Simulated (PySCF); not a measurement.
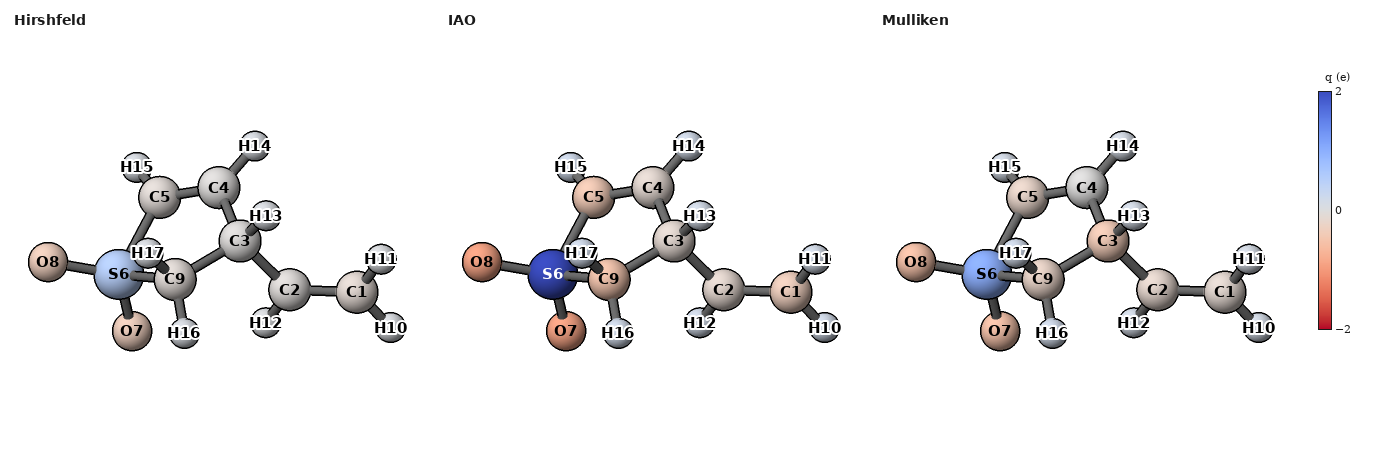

Atomic charges of one calculation by 3 schemes, on one colour scale. Computed geometry: GFN2-xTB optimisation. No frequency run is at hand to confirm it as a minimum. Computed with PBE0/pcSseg-1 (PySCF 2.14.0).

### Which scheme gives the most polar picture (largest mean size of the charges)?

The IAO charges are the largest in size here, and the Hirshfeld charges the smallest.

### On which atom do the schemes disagree most?

On S6 (from 0.51 to 1.99 e).

List the charges (e), one line for each set of equivalent atoms.

```tsv
atom	Hirshfeld	IAO	Mulliken
C1	−0.10	−0.31	−0.12
C2	−0.04	−0.14	−0.15
C3	−0.02	−0.12	−0.38
C4	−0.02	−0.11	−0.01
C5	−0.07	−0.40	−0.20
S6	0.51	1.99	0.99
O7	−0.32	−0.89	−0.52
O8	−0.33	−0.88	−0.52
C9	−0.08	−0.47	−0.22
H10	0.05	0.16	0.13
H11	0.05	0.14	0.11
H12	0.04	0.16	0.14
H13	0.05	0.15	0.14
H14	0.06	0.17	0.12
H15	0.07	0.19	0.14
H16	0.06	0.18	0.18
H17	0.06	0.18	0.17
```

Time and hardware: the PBE0/pcSseg-1 NMR shielding run behind this (17 atoms in its input) took 33 s (wall time) on one thread of Arm Neoverse V1, with a peak memory of 0.88 GiB. The host was shared with other jobs, which can slow a run.
